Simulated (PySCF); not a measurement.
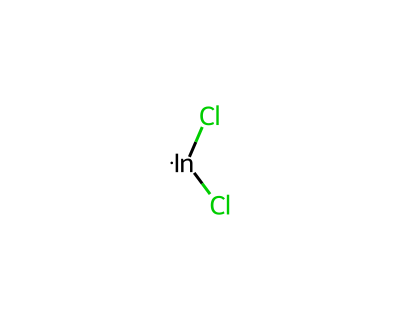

Figure made from data computed with PySCF.

State: neutral, doublet.

### Transcribe the drawing into SMILES.

[Cl][In][Cl]

### Give the formula, hydrogens included.

InCl2.

### An optimisation with PBE0/def2-TZVP with core potentials gave a structure of which point group?

C2v.

Timing: the PySCF run behind this (3 atoms in its input) needed 71 s of wall time on 4 threads (processor not recorded).
